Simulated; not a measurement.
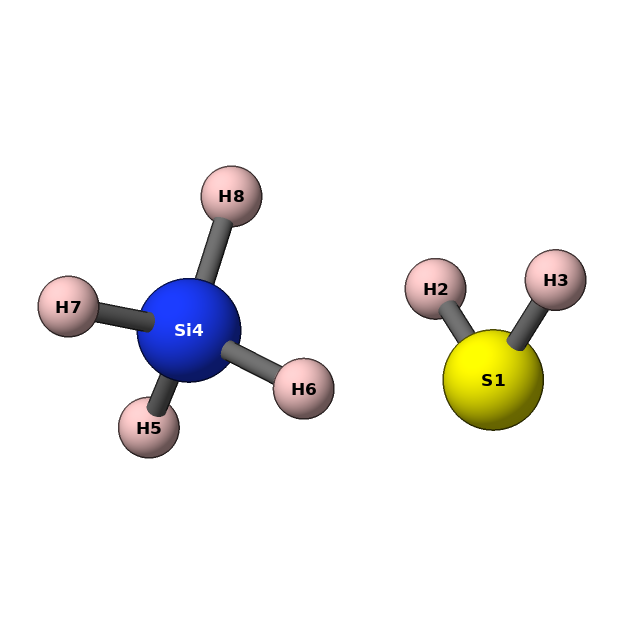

The questions are on Mulliken charges. The computed structure is the end point of a PBE0-D4/def2-TZVP optimisation. Level of theory: RKS PBE0-D4/def2-TZVP.

List the Mulliken charges.

| atom | value (e) |
| --- | --- |
| S1 | −0.34 |
| H2 | 0.18 |
| H3 | 0.18 |
| Si4 | 0.06 |
| H5 | −0.01 |
| H6 | −0.02 |
| H7 | −0.03 |
| H8 | −0.03 |

Mulliken values depend strongly on the basis set and can even reverse the polarity of a bond.

Cost: the PBE0-D4/def2-TZVP vibrational analysis behind this (8 atoms in its input) took 71 s (wall time) on 2 threads of Arm Neoverse N1. The host was shared, so the time is rough. The program was a development build.
